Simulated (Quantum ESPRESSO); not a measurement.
# Band gap under strain: H-CC-F chair monolayer

Runs of an H-CC-F chair monolayer, by PBE in Quantum ESPRESSO; each point is a run of its own.

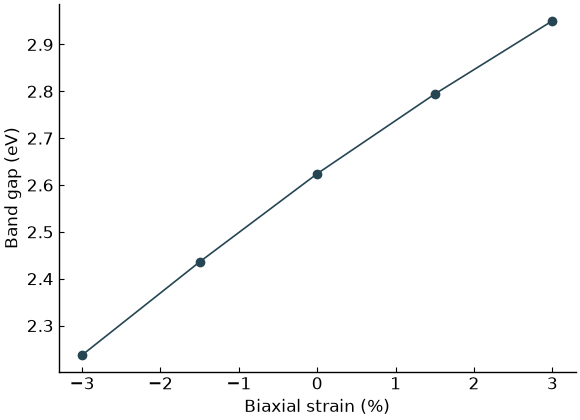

The gap is 2.62 eV in the starting cell, from which the strain counts, 2.24 eV at −3 % and 2.95 eV at +3 %. The gaps are taken between the mesh's k-points, so a finer mesh can make them a little smaller.

| Biaxial strain (%) | Band gap (eV) |
| --- | --- |
| −3 | 2.24 |
| −1.5 | 2.44 |
| 0 | 2.62 |
| 1.5 | 2.79 |
| 3 | 2.95 |

Unless a measurement is named, the values are calculated.

Run time: 80 s on 2 MPI ranks of Arm Neoverse V2, shared host (Quantum ESPRESSO, whole script of 5 runs, PBE, HC2F, k-mesh 18×18×1, cutoff 40 Ry).

[This study's Quantum ESPRESSO runs used version 7.5.]
